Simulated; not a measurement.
H₆OSi₂···NH₃

The calculation's input:

```
crystal:
  periodic: [false, false, false]
  atoms:
    - { symbol: Si, position_ang: [-0.5421, 0.6611, -0.1404] }
    - { symbol: O, position_ang: [1.0335, 0.265, 1.1452] }
    - { symbol: H, position_ang: [-1.297, 0.9921, -1.393] }
    - { symbol: H, position_ang: [-0.643, 1.9615, 0.5319] }
    - { symbol: Si, position_ang: [-1.2837, -1.3939, 0.5779] }
    - { symbol: H, position_ang: [1.6538, 0.3701, 0.0329] }
    - { symbol: "N", position_ang: [1.2771, 0.6013, -1.2314] }
    - { symbol: H, position_ang: [1.3551, 0.9215, 1.7623] }
    - { symbol: H, position_ang: [-2.5135, -1.787, -0.1265] }
    - { symbol: H, position_ang: [-0.3356, -2.4969, 0.3868] }
    - { symbol: H, position_ang: [-1.6418, -1.3864, 2.0009] }
    - { symbol: H, position_ang: [1.3689, -0.1659, -1.8754] }
    - { symbol: H, position_ang: [1.5684, 1.4576, -1.6712] }
basis:
  gaussian: { orbitals: def2-mTZVP }
hamiltonian:
  xc: pbe
  dispersion: d4
relax:
  f_tol: 0.15
  max_steps: 25
  restrain:
    - { distance: [0, 6], at: 3.12, k: 30.0 }
    - { distance: [5, 1], at: 2.27, k: 30.0 }
    - { distance: [0, 1], at: 1.77, k: 30.0 }
    - { distance: [5, 6], at: 1.02, k: 30.0 }
output:
  orbitals: {}
```

Command:

```sh
dft run input.yaml --threads 4 --pin off --max-ram 5120MiB --backend cpu --events-out ev --progress --plain --runs-dir out
```

The fields are those of the run's last geometry, not of the input's.

Not at a stationary point (largest force 1.0 eV/Å).

The calculation used RKS PBE-D4/def2-mTZVP.

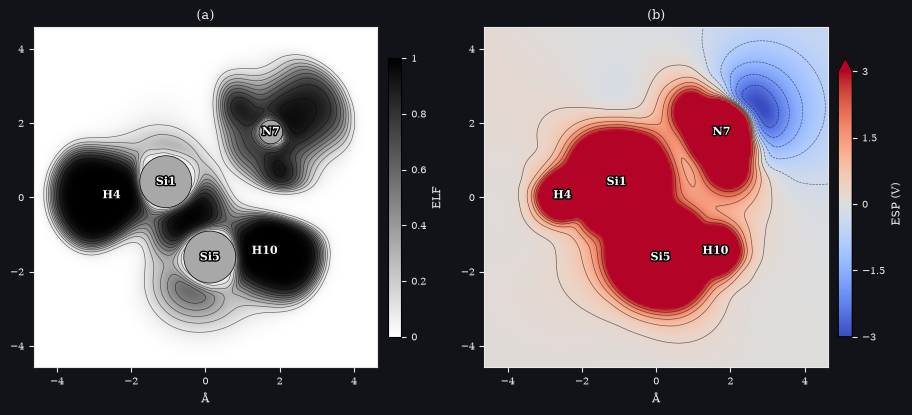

Figure 1. (a) electron localisation function; (b) molecular electrostatic potential on the plane of atoms H4, Si1 and Si5. Grey discs cover the atomic cores in the ELF map.

What does the map show?

Answer.
- Atoms in the plane: Si, H and N.
- Si1···N7 (3.13 Å): the ELF is about 0.10 at the midpoint.
- Si–Si (2.35 Å): the ELF peaks at about 1 between the atoms, as expected for a covalent bond.
- Si–H (1.51 Å): the ELF climbs to about 1 towards the hydrogen, as it does in any bond to H.
- The ELF also peaks beside N7, away from the bonds: lone-pair regions.
- Outside the dense part of the complex the potential is most negative (−3.0 V) near N7.

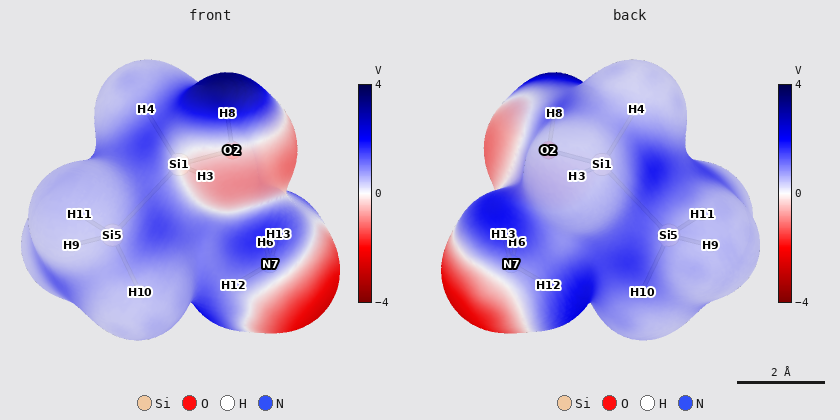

Figure 2. The molecular electrostatic potential painted on the density surface at 0.004 e/bohr³, seen from the front and from behind; red is negative and blue positive.

Where is the surface potential most negative and most positive?

Answer. The most negative region (about −2.4 V) lies over N7, the most positive (about +3.5 V) over H8. N7 is a likely acceptor of a hydrogen bond.

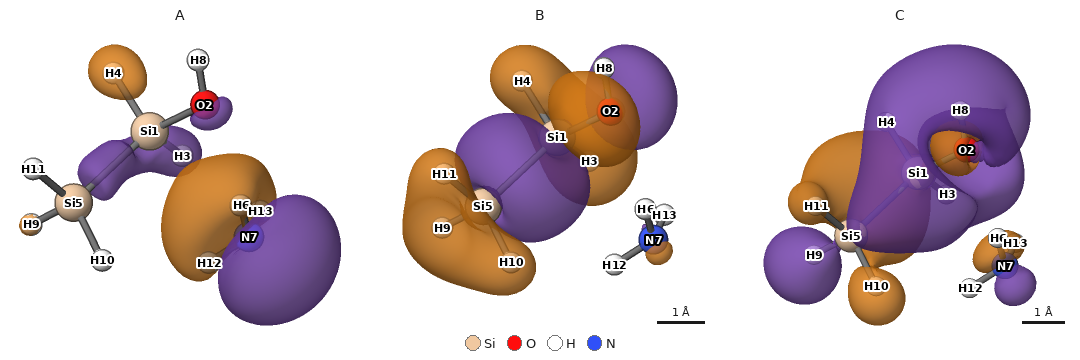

Figure 3. Three frontier orbitals at ±0.06 Å⁻³ᐟ² (orange and purple are the two phases), in no order.

Order the three orbitals by energy and name them.

Answer. B is the HOMO−1 (−6.90 eV). It lies mainly on O2 (about 35 %), Si5 (about 20 %), Si1 (about 20 %) and H3 (about 5 %). A is the HOMO (−5.83 eV). It lies mainly on N7 (about 75 %); largely a lone pair of N7. C is the LUMO (−1.47 eV). By Hirshfeld shares it lies mainly on Si1 (about 35 %), Si5 (about 20 %), O2 (about 10 %) and H8 (about 10 %).

What is the HOMO–LUMO gap?

Answer. 4.36 eV between the orbital energies.

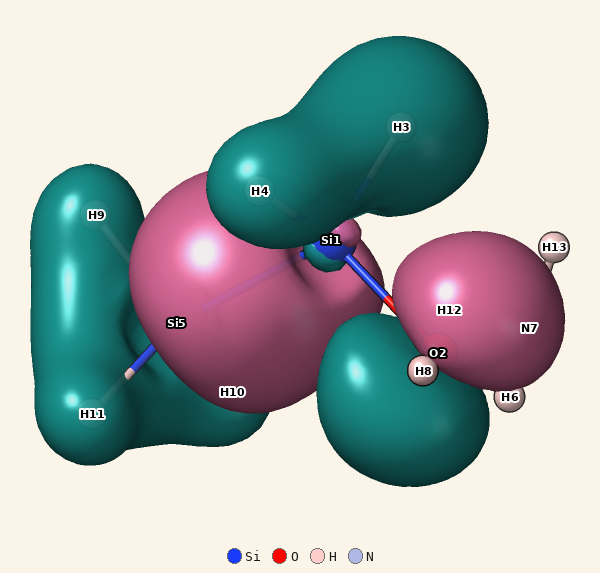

Figure 4. The HOMO−1 at ±0.08 Å⁻³ᐟ² (teal and pink are the two phases), seen from one side.

Describe this orbital and give its energy.

Answer. By Hirshfeld shares it lies mainly on O2 (about 35 %), Si5 (about 20 %), Si1 (about 20 %) and H3 (about 5 %). Its energy is −6.90 eV.

The PBE-D4/def2-mTZVP relaxation behind this (13 atoms in its input) took 36 s on 4 threads of Arm Neoverse N1, with a peak memory of 0.16 GiB. The host was shared, and the program was a development build.
